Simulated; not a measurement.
# C₂HNS: geometry at several levels

Aim: geometry at several levels, for C₂HNS, with the cost of each level.

Computed with an electronic-structure code (the levels named in each step, unless a step's input says otherwise).

## (1) The starting structure

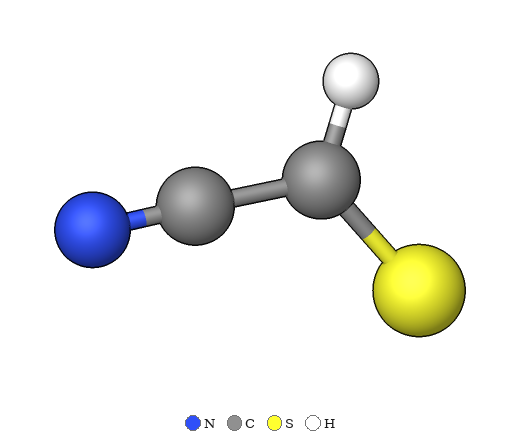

The starting structure, seen from a chosen angle (nitrogen blue, carbon grey, sulfur yellow, hydrogen white).

Structure file:

```xyz
5

N     2.2665    0.2766   -0.0844
C     1.1345    0.4573   -0.0205
C    -0.2521    0.6501    0.0533
S    -1.3018   -0.5884    0.0204
H    -0.5960    1.6783    0.1326
```

## (2) A rough first relaxation, PBE-D4/def2-SVP

File input.yaml:

```yaml
crystal:
  periodic: [false, false, false]
  atoms:
    - { symbol: "N", position_ang: [2.26646, 0.27655, -0.08441] }
    - { symbol: C, position_ang: [1.13446, 0.45734, -0.02051] }
    - { symbol: C, position_ang: [-0.25215, 0.65008, 0.05334] }
    - { symbol: S, position_ang: [-1.3018, -0.58837, 0.02041] }
    - { symbol: H, position_ang: [-0.596, 1.67831, 0.13264] }
basis:
  gaussian: { orbitals: def2-SVP }
hamiltonian:
  xc: pbe
  dispersion: d4
relax:
  f_tol: 0.03
  max_steps: 200
```

The run is started by

```bash
$ dft run input.yaml --threads 2 --pin off --max-ram 5120MiB --backend cpu --events-out ev --progress --plain --runs-dir out
```

Log, shortened:

```text
Warning: RAYON_NUM_THREADS=2 ignored (pool sized by the plan → 2); use --threads N
[...]
Functional definition: PBE
[...]
751 factors; their error is unknown
[...]
mean field -14398.87773857 eV, -529.1489969827 hartree, gradient 4.0e-5 eV, S^2 0.000000; 0 other end points of the search recorded, 0 dependent functions left out
[...]
reference -14398.87775861 eV, -529.1489977191 hartree; 18, 18 occupied and 47, 47 virtual orbitals, 751 factors
relax step   1: F+E_penalty+E_count = -14398.97956228 eV  Δ(F+E_penalty+E_count) = +0.000e0 eV  max|allowed force component| = 3.453e0 eV/Å  Δτ_max = 0.0000 Å  (27 SCF iters, accepted)
[...]
relax step   6: F+E_penalty+E_count = -14399.05901645 eV  Δ(F+E_penalty+E_count) = -3.803e-3 eV  max|allowed force component| = 8.546e-2 eV/Å  Δτ_max = 0.0145 Å  (30 SCF iters, accepted)
[...]
relax step   7: F+E_penalty+E_count = -14399.05909983 eV  Δ(F+E_penalty+E_count) = -8.338e-5 eV  max|allowed force component| = 6.663e-3 eV/Å  Δτ_max = 0.0023 Å  (32 SCF iters, accepted)
751 factors; their error is unknown
[...]
mean field -14398.95866607 eV, -529.1519710132 hartree, gradient 8.8e-6 eV, S^2 0.000000; 1 other end points of the search recorded, 0 dependent functions left out
[...]
reference -14398.95868618 eV, -529.1519717522 hartree; 18, 18 occupied and 47, 47 virtual orbitals, 751 factors
Total energy: -14399.05911994 eV, -529.1556626249 hartree
Atom 0 at     2.309874     0.292901    -0.084552 Å, force    -0.004053    -0.000074     0.000377 eV/Å
Atom 1 at     1.145264     0.447914    -0.022589 Å, force     0.003393     0.001258    -0.000503 eV/Å
Atom 2 at    -0.269938     0.635873     0.052515 Å, force     0.006663    -0.000418     0.000054 eV/Å
Atom 3 at    -1.341281    -0.599012     0.021397 Å, force    -0.003304    -0.000176     0.000074 eV/Å
Atom 4 at    -0.592948     1.696235     0.134699 Å, force    -0.002700    -0.000591    -0.000001 eV/Å
Dipole moment:    -0.415640     0.247446     0.034382 e Å
```

Run time: 4.4 s. Hardware: 2 threads of Intel Xeon 6975P-C (Granite Rapids), shared host; peak memory 0.14 GiB.

Relaxation path:

| step | E - E(step 1) (eV) | largest force component (eV/Å) |
| --- | --- | --- |
| 1 | 0.0000 | 3.4525 |
| 2 | -0.0736 | 0.4502 |
| 3 | 0.1813 | 2.2550 |
| 4 | -0.0747 | 0.4102 |
| 5 | -0.0757 | 0.2340 |
| 6 | -0.0795 | 0.0855 |
| 7 | -0.0795 | 0.0067 |

Step 1 is the start. Step 3 was tried and not accepted.

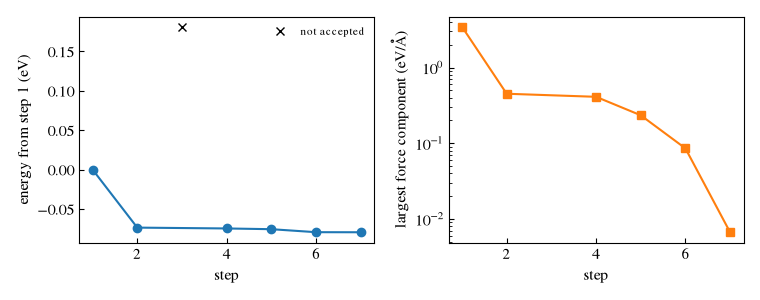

Energy and largest force along the relaxation.

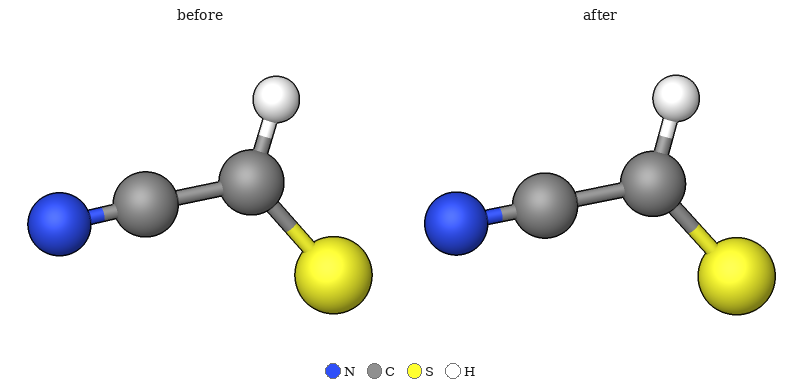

The structure before (left) and after (right) the relaxation, drawn at the same scale.

Before: Bond lengths: N1–C2 1.148 Å, C2–C3 1.402 Å, C3–S4 1.624 Å, C3–H5 1.087 Å. Angles: N1–C2–C3 178.8°, C2–C3–S4 122.2°, C2–C3–H5 116.5°, S4–C3–H5 121.2°.

After: Bond lengths: N1–C2 1.177 Å, C2–C3 1.430 Å, C3–S4 1.635 Å, C3–H5 1.112 Å. Angles: N1–C2–C3 180.0°, C2–C3–S4 123.3°, C2–C3–H5 114.6°, S4–C3–H5 122.1°.

## (3) Relaxation, HF/STO-3G

File input.yaml:

```yaml
crystal:
  periodic: [false, false, false]
  atoms:
    - { symbol: "N", position_ang: [2.30987404, 0.2929008, -0.08455152] }
    - { symbol: C, position_ang: [1.14526357, 0.44791359, -0.02258871] }
    - { symbol: C, position_ang: [-0.26993771, 0.63587265, 0.05251468] }
    - { symbol: S, position_ang: [-1.34128146, -0.59901168, 0.02139667] }
    - { symbol: H, position_ang: [-0.59294844, 1.69623465, 0.13469889] }
basis:
  gaussian: { orbitals: STO-3G }
hamiltonian:
  xc: hf
relax:
  f_tol: 0.002
  max_steps: 150
```

The run is started by

```bash
$ dft run input.yaml --threads 2 --pin off --max-ram 5120MiB --backend cpu --events-out ev --progress --plain --runs-dir out
```

Log, shortened:

```text
Warning: RAYON_NUM_THREADS=2 ignored (pool sized by the plan → 2); use --threads N
[...]
Functional definition: HF
[...]
351 factors; integrals over basis functions are off by at most 1.4e-5 eV
[...]
mean field -14210.38682186 eV, -522.2220835571 hartree, gradient 5.8e-5 eV, S^2 0.000000; 0 other end points of the search recorded, 0 dependent functions left out
[...]
reference -14210.38682186 eV, -522.2220835571 hartree; 18, 18 occupied and 7, 7 virtual orbitals, 351 factors
relax step   1: F+E_penalty+E_count = -14210.38682186 eV  Δ(F+E_penalty+E_count) = +0.000e0 eV  max|allowed force component| = 3.824e0 eV/Å  Δτ_max = 0.0000 Å  (29 SCF iters, accepted)
[...]
relax step   3: F+E_penalty+E_count = -14210.50605618 eV  Δ(F+E_penalty+E_count) = -4.444e-3 eV  max|allowed force component| = 5.550e-1 eV/Å  Δτ_max = 0.0380 Å  (31 SCF iters, accepted)
[...]
351 factors; integrals over basis functions are off by at most 1.3e-5 eV
mean field -14210.51842172 eV, -522.2269197628 hartree, gradient 1.3e-5 eV, S^2 0.000000; 1 other end points of the search recorded, 0 dependent functions left out
[...]
reference -14210.51842172 eV, -522.2269197628 hartree; 18, 18 occupied and 7, 7 virtual orbitals, 351 factors
Total energy: -14210.51842172 eV, -522.2269197628 hartree
Atom 0 at     2.306018     0.305151    -0.082798 Å, force     0.000312    -0.000449    -0.000258 eV/Å
Atom 1 at     1.158234     0.448677    -0.022922 Å, force    -0.001341     0.000292     0.000425 eV/Å
Atom 2 at    -0.294720     0.619469     0.052317 Å, force    -0.000080     0.000041    -0.000032 eV/Å
Atom 3 at    -1.338812    -0.569590     0.023432 Å, force     0.001288     0.001055    -0.000030 eV/Å
Atom 4 at    -0.579750     1.670204     0.131441 Å, force    -0.000179    -0.000938    -0.000105 eV/Å
Dipole moment:    -0.539612     0.124733     0.031793 e Å
```

Run time: 2.3 s. Hardware: 2 threads of Intel Xeon 6975P-C (Granite Rapids), shared host; peak memory 0.11 GiB.

Step by step:

```
step  E - E(step 1) (eV)  largest force component (eV/Å)
   1              0.0000                          3.8237
   2             -0.1148                          1.2378
   3             -0.1192                          0.5550
   4             -0.1210                          0.5127
   5             -0.0539                          1.9895
   6             -0.1246                          0.2766
   7             -0.1303                          0.3920
   8             -0.1316                          0.0220
   9             -0.1316                          0.0013
```

Step 1 is the start. Step 5 was tried and not accepted.

Before: Bond lengths: N1–C2 1.177 Å, C2–C3 1.430 Å, C3–S4 1.635 Å, C3–H5 1.112 Å. Angles: N1–C2–C3 180.0°, C2–C3–S4 123.3°, C2–C3–H5 114.6°, S4–C3–H5 122.1°.

After: Bond lengths: N1–C2 1.158 Å, C2–C3 1.465 Å, C3–S4 1.583 Å, C3–H5 1.092 Å. Angles: N1–C2–C3 179.6°, C2–C3–S4 124.5°, C2–C3–H5 112.0°, S4–C3–H5 123.5°.

## (4) Relaxation, HF/6-31G*

input.yaml: that of step 3 with these lines changed.

```diff
@@ -9,3 +9,3 @@
 basis:
-  gaussian: { orbitals: STO-3G }
+  gaussian: { orbitals: "6-31G*" }
 hamiltonian:
```

The run is started by

```bash
$ dft run input.yaml --threads 2 --pin off --max-ram 5120MiB --backend cpu --events-out ev --progress --plain --runs-dir out
```

Log, shortened:

```text
Warning: RAYON_NUM_THREADS=2 ignored (pool sized by the plan → 2); use --threads N
[...]
[... 1 set-up line as earlier in the session ...]
[...]
689 factors; integrals over basis functions are off by at most 4.8e-4 eV
[...]
mean field -14373.75859298 eV, -528.2258854084 hartree, gradient 3.8e-5 eV, S^2 0.000000; 0 other end points of the search recorded, 0 dependent functions left out
[...]
reference -14373.75859298 eV, -528.2258854084 hartree; 18, 18 occupied and 48, 48 virtual orbitals, 689 factors
relax step   1: F+E_penalty+E_count = -14373.75859298 eV  Δ(F+E_penalty+E_count) = +0.000e0 eV  max|allowed force component| = 5.520e0 eV/Å  Δτ_max = 0.0000 Å  (42 SCF iters, accepted)
[...]
relax step   7: F+E_penalty+E_count = -14373.92784340 eV  Δ(F+E_penalty+E_count) = -1.891e-5 eV  max|allowed force component| = 4.188e-3 eV/Å  Δτ_max = 0.0017 Å  (32 SCF iters, accepted)
[...]
relax step   8: F+E_penalty+E_count = -14373.92784452 eV  Δ(F+E_penalty+E_count) = -1.126e-6 eV  max|allowed force component| = 7.946e-4 eV/Å  Δτ_max = 0.0003 Å  (28 SCF iters, accepted)
689 factors; integrals over basis functions are off by at most 4.3e-4 eV
[...]
mean field -14373.92784452 eV, -528.2321052879 hartree, gradient 4.2e-5 eV, S^2 0.000000; 1 other end points of the search recorded, 0 dependent functions left out
[...]
reference -14373.92784452 eV, -528.2321052879 hartree; 18, 18 occupied and 48, 48 virtual orbitals, 689 factors
Total energy: -14373.92784452 eV, -528.2321052879 hartree
Atom 0 at     2.283017     0.316600    -0.082063 Å, force    -0.000025    -0.000168    -0.000001 eV/Å
Atom 1 at     1.154872     0.437256    -0.023864 Å, force     0.000149     0.000795     0.000033 eV/Å
Atom 2 at    -0.274065     0.626730     0.052188 Å, force     0.000088    -0.000506    -0.000042 eV/Å
Atom 3 at    -1.337447    -0.564697     0.023627 Å, force    -0.000386     0.000162     0.000032 eV/Å
Atom 4 at    -0.575407     1.658022     0.131582 Å, force     0.000174    -0.000282    -0.000021 eV/Å
Dipole moment:    -0.469000     0.306598     0.040583 e Å
```

It took 4 s on 2 threads of Intel Xeon 6975P-C (Granite Rapids), shared host; peak memory 0.13 GiB.

Relaxation path:

| step | energy from step 1 (eV) | largest force component (eV/Å) |
| --- | --- | --- |
| 1 | 0.0000 | 5.5199 |
| 2 | -0.1562 | 1.1422 |
| 3 | -0.1626 | 0.3841 |
| 4 | -0.1631 | 0.3680 |
| 5 | -0.0506 | 2.9992 |
| 6 | -0.1692 | 0.0198 |
| 7 | -0.1692 | 0.0042 |
| 8 | -0.1693 | 0.0008 |

Step 1 is the start. Step 5 was tried and not accepted.

Before: Bond lengths: N1–C2 1.177 Å, C2–C3 1.430 Å, C3–S4 1.635 Å, C3–H5 1.112 Å. Angles: N1–C2–C3 180.0°, C2–C3–S4 123.3°, C2–C3–H5 114.6°, S4–C3–H5 122.1°.

After: Bond lengths: N1–C2 1.136 Å, C2–C3 1.443 Å, C3–S4 1.597 Å, C3–H5 1.077 Å. Angles: N1–C2–C3 178.6°, C2–C3–S4 124.1°, C2–C3–H5 114.0°, S4–C3–H5 121.9°.

## (5) Relaxation, LDA/def2-SVP

input.yaml: that of step 4 with these lines changed.

```diff
@@ -9,5 +9,5 @@
 basis:
-  gaussian: { orbitals: "6-31G*" }
+  gaussian: { orbitals: def2-SVP }
 hamiltonian:
-  xc: hf
+  xc: lda
 relax:
```

The run is started by

```bash
$ dft run input.yaml --threads 2 --pin off --max-ram 5120MiB --backend cpu --events-out ev --progress --plain --runs-dir out
```

Log, shortened:

```text
Warning: RAYON_NUM_THREADS=2 ignored (pool sized by the plan → 2); use --threads N
[...]
Functional definition: SPW92
[...]
751 factors; their error is unknown
[...]
mean field -14339.20934735 eV, -526.9562240501 hartree, gradient 1.8e-5 eV, S^2 0.000000; 0 other end points of the search recorded, 0 dependent functions left out
[...]
reference -14339.20936627 eV, -526.9562247454 hartree; 18, 18 occupied and 47, 47 virtual orbitals, 751 factors
relax step   1: F+E_penalty+E_count = -14339.20934735 eV  Δ(F+E_penalty+E_count) = +0.000e0 eV  max|allowed force component| = 6.836e-1 eV/Å  Δτ_max = 0.0000 Å  (28 SCF iters, accepted)
[...]
relax step   7: F+E_penalty+E_count = -14339.21804828 eV  Δ(F+E_penalty+E_count) = -4.970e-7 eV  max|allowed force component| = 2.703e-3 eV/Å  Δτ_max = 0.0002 Å  (18 SCF iters, accepted)
[...]
relax step   8: F+E_penalty+E_count = -14339.21804860 eV  Δ(F+E_penalty+E_count) = -3.212e-7 eV  max|allowed force component| = 5.553e-4 eV/Å  Δτ_max = 0.0002 Å  (19 SCF iters, accepted)
751 factors; their error is unknown
[...]
mean field -14339.21804860 eV, -526.9565438151 hartree, gradient 2.6e-5 eV, S^2 0.000000; 1 other end points of the search recorded, 0 dependent functions left out
[...]
reference -14339.21806751 eV, -526.9565445098 hartree; 18, 18 occupied and 47, 47 virtual orbitals, 751 factors
Total energy: -14339.21806751 eV, -526.9565445098 hartree
Atom 0 at     2.295282     0.288781    -0.084120 Å, force    -0.000130    -0.000071    -0.000012 eV/Å
Atom 1 at     1.137100     0.446912    -0.022339 Å, force     0.000238     0.000254     0.000030 eV/Å
Atom 2 at    -0.264446     0.635794     0.052276 Å, force     0.000002    -0.000555    -0.000049 eV/Å
Atom 3 at    -1.323374    -0.595470     0.020728 Å, force    -0.000066     0.000023     0.000005 eV/Å
Atom 4 at    -0.593592     1.697893     0.134925 Å, force    -0.000043     0.000349     0.000025 eV/Å
Dipole moment:    -0.436353     0.246434     0.035234 e Å
```

Wall time 4 s (2 threads of Intel Xeon 6975P-C (Granite Rapids), shared host); peak memory 0.13 GiB.

Relaxation path:

```csv
step,E - E(step 1) (eV),largest force component (eV/Å)
1,0.0000,0.6836
2,-0.0077,0.2007
3,-0.0056,0.2458
4,-0.0085,0.0733
5,-0.0086,0.0461
6,-0.0087,0.0036
7,-0.0087,0.0027
8,-0.0087,0.0006
```

Step 1 is the start. Step 3 was tried and not accepted.

Before: Bond lengths: N1–C2 1.177 Å, C2–C3 1.430 Å, C3–S4 1.635 Å, C3–H5 1.112 Å. Angles: N1–C2–C3 180.0°, C2–C3–S4 123.3°, C2–C3–H5 114.6°, S4–C3–H5 122.1°.

After: Bond lengths: N1–C2 1.171 Å, C2–C3 1.416 Å, C3–S4 1.624 Å, C3–H5 1.115 Å. Angles: N1–C2–C3 179.9°, C2–C3–S4 122.9°, C2–C3–H5 115.0°, S4–C3–H5 122.1°.

(Continued in part 2 of 2.)
